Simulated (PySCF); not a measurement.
C$_{5}$H$_{12}$SSi$_{2}$

Input

```
{"job": {"kind": "nmr", "xc": "PBE0", "basis": "pcSseg-1"}, "charge": 0, "multiplicity": 1}
C     -1.678501     1.588219     0.704354
C     -2.623818     0.393323     0.638602
Si    -2.227033    -0.796568    -0.796050
C     -0.453706    -1.310227    -0.620810
C      0.708619    -1.628569    -0.490583
Si     2.501598    -1.973722    -0.212412
S      3.217269    -0.427607     1.109753
C      2.714829     1.047139     0.170230
H     -0.657965     1.255784     0.882679
H     -1.959550     2.263630     1.511159
H     -1.696066     2.149060    -0.228179
H     -2.579319    -0.143592     1.588220
H     -3.649481     0.754244     0.536790
H     -2.364130    -0.111931    -2.088870
H     -3.073492    -1.992665    -0.729900
H      3.214093    -1.861072    -1.484696
H      2.734681    -3.204817     0.522458
H      1.658678     0.980107    -0.073777
H      3.308480     1.125301    -0.735848
H      2.899668     1.904643     0.808641
```

Run with:

```sh
OMP_NUM_THREADS=1 python probes_run.py task.json out
```

Geometry: GFN2-xTB.

All numbers below come from PBE0/pcSseg-1, SCF density, gas phase, non-relativistic (PySCF).

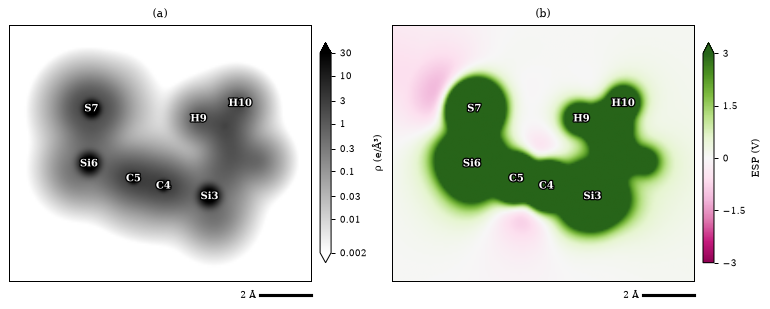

Figure 1. (a) electron density; (b) molecular electrostatic potential on the plane of atoms C5, Si6 and S7.

What does the map show?

- The section cuts through Si, C, S and H sites.
- C–C (1.21 Å): ρ is about 2.8 e/Å³ halfway.
- C–Si (1.85 Å): the density is about 0.93 e/Å³ at the midpoint.
- Si–S (2.16 Å): ρ is about 0.83 e/Å³ halfway.
- In this plane, outside the dense part of the molecule, the potential is most negative (−1.1 V) near S7.

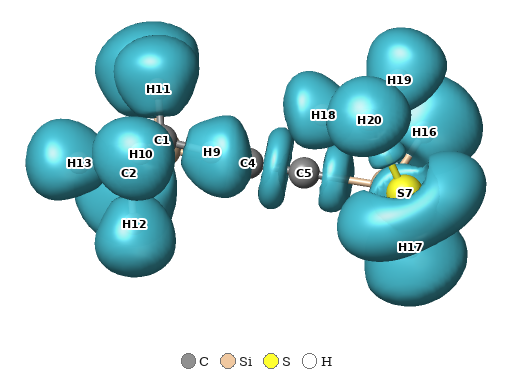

Figure 2. Isosurface of the ELF at 0.8 (cyan), seen from one side. Only the valence region is drawn (cores and ρ < 0.01 e/Å³ removed).

What do the ELF domains correspond to?

The ELF exceeds this value in two regions between bonded C–C atoms (shared pairs), one region between bonded C–S atoms (shared pairs), three regions between bonded C–Si atoms (shared pairs), twelve regions around hydrogen nuclei and one region on S in which the atom's valence shell and bonds are merged. Profiles from the grid: C–C (1.21 Å): the ELF peaks at about 0.85 between the atoms; a short, multiple covalent bond. C–S (1.82 Å): the ELF peaks at about 0.90 between the atoms, as expected for localised, covalent bonding.

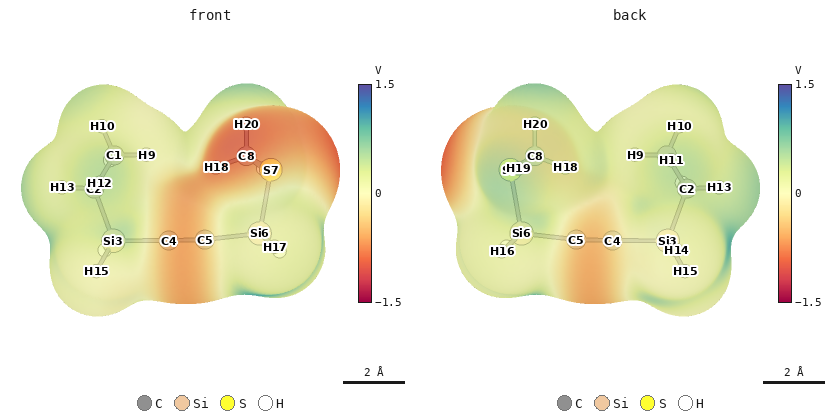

Figure 3. The electrostatic potential painted on the density surface at 0.001 e/bohr³, seen from the front and from behind; red is negative and blue positive.

Which sites attract a positive test charge, and which a negative one?

A positive charge is drawn to the negative regions and a negative charge to the positive ones. The most negative region (about −1.0 V, or −23 kcal/mol for a unit charge) lies over S7, the most positive (about +0.9 V, or +21 kcal/mol for a unit charge) over Si3 and Si6.

How polar is the molecule by this calculation?

Its dipole moment is 1.85 D.

Cost: the PBE0/pcSseg-1 NMR shielding run behind this (20 atoms in its input) took 1.7 min (wall time) on one thread of Arm Neoverse N1, with a peak memory of 0.98 GiB. The host was shared with other jobs, which can slow a run.
